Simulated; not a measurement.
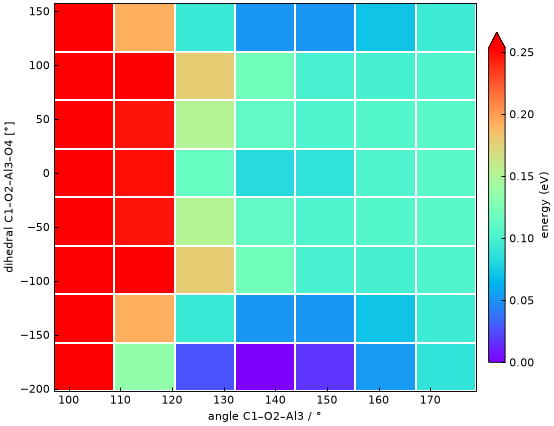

Energy landscape of CH₅AlO₃, SMILES C[O][Al]([OH])[OH]. Coordinates scanned: (1) angle C1–O2–Al3; (2) dihedral C1–O2–Al3–O4. Nothing is relaxed (all other coordinates rigid). The scan uses a 7 × 8 grid. Energies are in eV, from the lowest grid point. Energies and slopes of some neighbouring points disagree (a jump in structure or state, or too coarse a mesh). Theory: RKS B3LYP-D4/def2-SVP.

In the figure: one coloured cell a grid point, one colour for all values above the top of the scale. 

### Where are the lowest and the highest points?

The lowest grid point is at angle C1–O2–Al3 = 138.0°, dihedral C1–O2–Al3–O4 = −180°. Some other grid points that lie below all their computed neighbours, which need not make them true minima: angle C1–O2–Al3 = 138.0°, dihedral C1–O2–Al3–O4 = 0° (0.082 eV higher). The highest grid point, angle C1–O2–Al3 = 103.0°, dihedral C1–O2–Al3–O4 = 0°, lies 0.692 eV above the lowest.

Grid values (eV):

```csv
"dihedral C1–O2–Al3–O4 ↓, angle C1–O2–Al3 →",103.0,114.7,126.3,138.0,149.7,161.3,173.0
135,0.388,0.192,0.093,0.051,0.051,0.070,0.093
90,0.420,0.276,0.178,0.121,0.099,0.098,0.103
45,0.454,0.247,0.152,0.111,0.102,0.106,0.107
0,0.692,0.248,0.114,0.082,0.088,0.102,0.108
−45,0.454,0.247,0.152,0.111,0.102,0.106,0.107
−90,0.420,0.276,0.178,0.121,0.099,0.098,0.103
−135,0.388,0.192,0.093,0.051,0.051,0.070,0.093
−180,0.432,0.135,0.027,0.000,0.017,0.053,0.088
```

Each point was launched as `dft run input.yaml --threads 1 --pin off --max-ram 2560MiB --backend cpu --events-out ev --progress --plain --runs-dir out`. The whole map (56 points run) took 13 min on 1 thread of Intel(R) Xeon(R) Processor @ 2.50GHz (Skylake/Cascade Lake), on a shared host.
